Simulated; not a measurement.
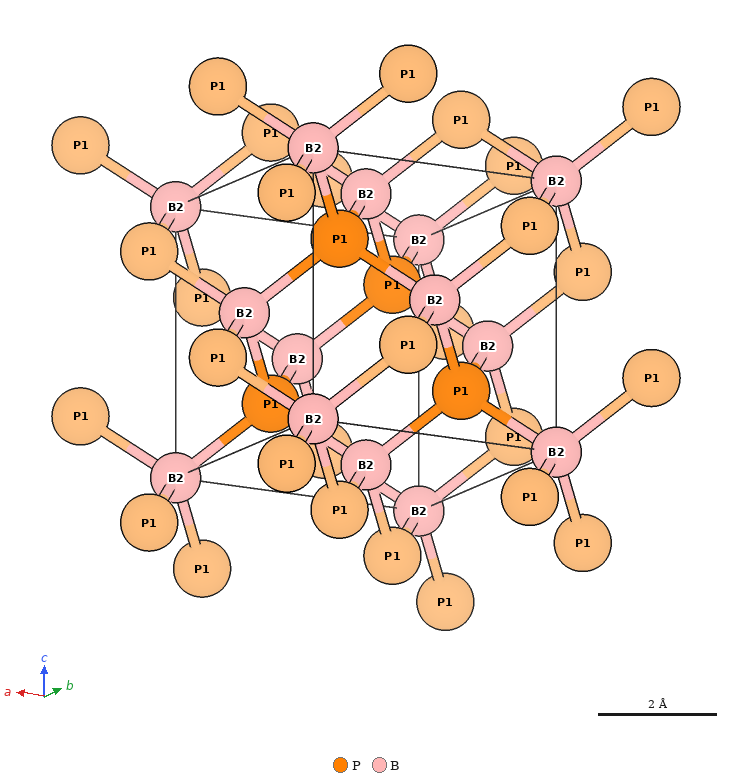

The structure as given in the input (ball-and-stick view of the cell 4 times as large as that of the calculation, set on its symmetry axes, seen at an oblique angle; neighbours outside the cell are drawn fainter; atoms are numbered from 1 in the order of the input).

## Single-point calculation of BP

System: BP (F-43m, 2 atoms in the cell).
Method: DFT, PBE, plane waves, PAW, no spin polarisation.

The structure is a generated one, with these elements put on the sites of a known structure type; it need not be a known phase. Figures and captions count atoms from 1; the log counts them from 0 in places.

## Input
```yaml
crystal:
  lattice:
    - [0.0, 2.378372, 2.378372]
    - [2.378372, 0.0, 2.378372]
    - [2.378372, 2.378372, 0.0]
  atoms:
    - { symbol: P, position: [0.25, 0.25, 0.25] }
    - { symbol: B, position: [0.0, 0.0, 0.0] }
  symmetry: { tolerance: 0.0003 }
kpoints:
  mp_grid: { grid: [2, 2, 2], shift: [0, 0, 0] }
magnetization:
  spin_polarized: false
scf:
  occupations: { method: methfessel_paxton, width: 0.053 }
hamiltonian:
  pseudopotentials: { kind: paw }
  xc: pbe
basis:
  ecutwfc: 420
output:
  forces: true
  stress: true
  eigenvalues: true
  write_density: true
  write_potential: true
  elf: true
  volumetric_format: npy
accuracy: medium
```

Machine: 1 thread of an x86-64 CPU, shared host.

Launch command:
```bash
dft run input.yaml --threads 1 --pin off --max-ram 2560MiB --backend cpu --events-out ev --progress --plain --runs-dir out
```

## Output
```
Engine: dft, x86_64-unknown-linux-gnu
Pseudopotentials: kind: paw
Pseudopotential: P, paw, valence charge 5, recommended cutoff 420 eV (normal), P.paw
Pseudopotential: B, paw, valence charge 3, recommended cutoff 420 eV (normal), B.paw
Functional definition: PBE
  parameter kappa = 0.804
  parameter beta = 0.06672455060314922
  exchange = pbe_x(kappa = kappa, mu = beta*pi^2/3)
  correlation = pbe_c(beta = beta)
Crystal: 2 atoms, lattice volume = 26.907 Å³
Basis set: ecut = 420 eV, 531 PW (Γ), exchange–correlation on 48×48×48 points (8 copies of the dense FFT grid, shifted against one another)
Bands: 8, of which v1, the nominal top of the filled ones, is band 4 counted from 1 (3 counted from 0)
Symmetry: 24 space group operations
Space group: F-43m (ITA 216), of the structure as read, at distance tolerance 9.0e-4 Å
k-points: 3 of 8
Non-local potential: P, projectors of the file, l = 0: 2, l = 1: 2, l = 2: 2
Non-local potential: B, projectors of the file, l = 0: 2, l = 1: 2, l = 2: 1
PAW form: soft (Blöchl's): semilocal exchange-correlation on the pseudo side does not see the compensation charge
PAW one-centre angular grid: P, 110 points (default); XC on 64 Gauss nodes
PAW one-centre angular grid: B, 110 points (default); XC on 64 Gauss nodes
Initial density: superposition of atomic densities (neutral atoms: chi_scale 0, normalization atom), corrected by the library's trained network
Initial wavefunctions: pseudopotential atomic-orbital guess
Functional: x = pbe(κ = 0.804, μ = 0.2195149727645171), c = pbe(β = 0.06672455060314922)
SCF iter   1: F=—  HF=-909.702288 eV  |F-HF|=—  |Δ(HF+E_count)|=         —  Δρ=1.85e-2  dr2=1.05e-1  ethr=1.77e-3  ⟨swp⟩=6.0  Hψ=207  notcnv=0
preconditioner: auto → none  [insulator: Δε(μ)=1.582 eV  Ē_g=11.182 eV  σ=0.053 eV  W_gap=1.00  n_scr=0 (ndim 8)  ℏωp=20.2 eV  f_vac=0.000  D(μ)=-0.00/eV (n_scr^D=0)  ε∞_Penn≈4.3]
SCF iter   2: F=—  HF=-909.674058 eV  |F-HF|=—  |Δ(HF+E_count)|=   2.82e-2  S|Δr|=    0.00e0  Δρ=7.66e-3  dr2=1.69e-2  ethr=1.31e-3  ⟨swp⟩=2.0  Hψ=54  notcnv=0
SCF iter   3: F=—  HF=-909.670678 eV  |F-HF|=—  |Δ(HF+E_count)|=   3.38e-3  S|Δr|=    0.00e0  Δρ=7.06e-4  dr2=1.17e-4  ethr=2.11e-4  ⟨swp⟩=3.0  Hψ=49  notcnv=0
SCF iter   4: F=—  HF=-909.670725 eV  |F-HF|=—  |Δ(HF+E_count)|=   4.61e-5  S|Δr|=    0.00e0  Δρ=1.35e-4  dr2=3.74e-6  ethr=1.47e-6  ⟨swp⟩=2.3  Hψ=37  notcnv=0
SCF iter   5: F=—  HF=-909.670729 eV  |F-HF|=—  |Δ(HF+E_count)|=   4.33e-6  S|Δr|=    0.00e0  Δρ=8.47e-6  dr2=9.95e-9  ethr=1.25e-9  ⟨swp⟩=11.0  Hψ=222  notcnv=0
SCF iter   6: F=-909.670729 eV  HF=-909.670729 eV  |F-HF|=6.40e-11  |Δ(HF+E_count)|=   4.26e-8  S|Δr|=    0.00e0  Δρ=4.67e-7  dr2=2.89e-11  ethr=1.24e-10  ⟨swp⟩=5.0  Hψ=116  notcnv=0
SCF 1 converged in 6 iterations: F = -909.670729 eV  dr2 = 2.89e-11
  greatest PAW one-centre occupation: 0.731 electrons in one spin orbital (limit 2), on the P atom at site 0 (counted from 0), in its partial waves of l = 0
```

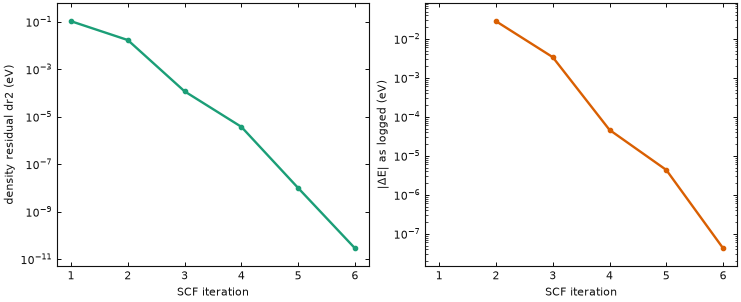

Convergence of the self-consistent field: density residual dr2 and size of the energy change against the SCF iteration. The residual falls at every step.

```
SCF converged after 6 iterations
Stability not checked: this state was not tested for a lower state beside it, because cold or Methfessel-Paxton smearing, or corrected tetrahedra, fill the levels in a way that the test cannot read (fill_not_monotonic; see scf.lower_state_search)
Free energy (F): -909.670729 eV
Harris-Foulkes:  -909.670729 eV  (|F-HF|=6.40e-11)
Internal energy: -909.670729 eV  (E = F + TS)
E sigma→0 (E₀):  -909.670729 eV
Fermi energy:    8.473256 eV
Step filling:    the computed levels leave a gap of 1.4486 eV = 27.3 smearing widths at the electron count; against every level under it full and every level over it empty, smearing changes F+E_penalty+E_count by +8.60e-81 meV and its σ→0 estimate by -7.96e-79 meV
--- Per-component energies (eV) ---
  E_band       = 16.436644
  E_kinetic    = 122.476533
  E_local      = -82.622234  (includes V_loc(G=0)·N_el)
  E_nonlocal   = 42.823637
  E_hartree    = 21.179806
  E_xc         = -93.468836
  E_vxc        = -98.637076  (∫ρ·V_xc dr)
  E_paw        = -647.696751  (= ΣΔE_a)
  E_vpaw       = -9.963822  (= ΣTr[D̂ρ^β])
  E_aug_tail   = -0.000000  (compensation charges beyond the density's cutoff)
  E_ewald      = -272.362883
  E_smearing   = 0.000000  (= −TS)
  E_closure    = -0.000000  (closes the sum)
  Σ components = -909.670729   (vs F -909.670729, Δ=0.00e0)
--- Forces (eV/Å), atoms counted from 1 ---
  atom   1  P     -0.00000000     0.00000000     0.00000000
  atom   2  B      0.00000000    -0.00000000     0.00000000
  max |Σ_I F_I| component: 1.11e-16 eV/Å
--- Stress (GPa, compression-positive) ---
       -5.011457       0.000000      -0.000000
       -0.000000      -5.011457       0.000000
       -0.000000       0.000000      -5.011457
  P = ⅓ Tr σ = -5.0115 GPa (-50.115 kbar)
--- Band table (eV) ---
  k-point 0: bands = ["-6.5870", "7.7489", "7.7489", "7.7489", "10.8680", "10.8680", "10.8680", "13.1061"]
  k-point 1: bands = ["-3.7522", "-0.4094", "6.1429", "6.1429", "10.6799", "12.2329", "12.2329", "17.2876"]
  k-point 2: bands = ["-2.4270", "-0.1848", "4.0708", "4.0708", "9.1976", "9.4284", "18.5465", "18.5465"]
```

## File rho_z.tsv
```
# z_ang	rho[e/angstrom^3]
# format = dft-planar-average/11
# lattice	0.000000000	2.378372000	2.378372000
# lattice	2.378372000	0.000000000	2.378372000
# lattice	2.378372000	2.378372000	0.000000000
# sites	2
# site	15	1.189186000	1.189186000	1.189186000
# site	5	0.000000000	0.000000000	0.000000000
0.000000	4.006393e-1
0.140147	4.464631e-1
0.280294	4.766073e-1
0.420441	4.831181e-1
0.560588	4.654955e-1
0.700735	4.300761e-1
0.840881	3.863161e-1
0.981028	3.435012e-1
1.121175	3.081444e-1
1.261322	2.817957e-1
1.401469	2.611062e-1
1.541616	2.412120e-1
1.681763	2.198582e-1
1.821910	1.985288e-1
1.962057	1.804289e-1
2.102204	1.682017e-1
2.242351	1.632256e-1
2.382498	1.662198e-1
2.522644	1.777557e-1
2.662791	1.978860e-1
2.802938	2.258785e-1
2.943085	2.608304e-1
3.083232	3.023557e-1
3.223379	3.499783e-1
```

## File v_z.tsv
```
# z_ang	v_es[eV]	v_tot[eV]
# format = dft-planar-average/11
# xc	pbe
# density_cutoff_ev	1680
# datasets	P=:simpson_from_first_knot:soft	B=:simpson_from_first_knot:soft
# lattice	0.000000000	2.378372000	2.378372000
# lattice	2.378372000	0.000000000	2.378372000
# lattice	2.378372000	2.378372000	0.000000000
# sites	2
# site	15	1.189186000	1.189186000	1.189186000
# site	5	0.000000000	0.000000000	0.000000000
0.000000	-1.968522e0	-1.366312e1
0.140147	-3.522684e0	-1.561296e1
0.280294	-4.722457e0	-1.707901e1
0.420441	-5.393913e0	-1.791119e1
0.560588	-5.514168e0	-1.808653e1
0.700735	-5.223900e0	-1.769800e1
0.840881	-4.684033e0	-1.686315e1
0.981028	-3.890627e0	-1.558756e1
1.121175	-2.674860e0	-1.375053e1
1.261322	-9.418452e-1	-1.134752e1
1.401469	1.191628e0	-8.585461e0
1.541616	3.477091e0	-5.735497e0
1.681763	5.582097e0	-3.121216e0
1.821910	7.215602e0	-1.047333e0
1.962057	8.271991e0	3.512768e-1
2.102204	8.836517e0	1.122324e0
2.242351	9.012216e0	1.332304e0
2.382498	8.825737e0	9.996887e-1
2.522644	8.197715e0	6.106292e-2
2.662791	7.021539e0	-1.569365e0
2.802938	5.358126e0	-3.794794e0
2.943085	3.445021e0	-6.344309e0
3.083232	1.545541e0	-8.932734e0
3.223379	-2.526927e-1	-1.139961e1
```

## Key numbers

```json
{"quantity": "outcome", "value": "converged"}
{"quantity": "space group (tolerance 0.01 Å)", "value": "F-43m (216)"}
{"quantity": "electrons treated", "value": "8"}
{"quantity": "free energy", "value": "−909.6707 eV"}
{"quantity": "Fermi energy", "value": "8.473 eV"}
{"quantity": "gap on the k-point mesh", "value": "1.45 eV"}
{"quantity": "pressure", "value": "−5.01 GPa"}
{"quantity": "largest force (length of the vector)", "value": "under 0.001 eV/Å"}
{"quantity": "peak memory", "value": "0.31 GiB"}
```

Settings chosen away from the usual ones: accuracy set to medium; kpoints.mp_grid.grid set to [2, 2, 2] (from [7, 7, 7]). These settings are looser than, or depart from, a standard set-up, so the numbers are not reference values for this system.

The run behind this (2 atoms in its input) took 0.34 s of wall time on one thread (processor not recorded). The program was a development build.
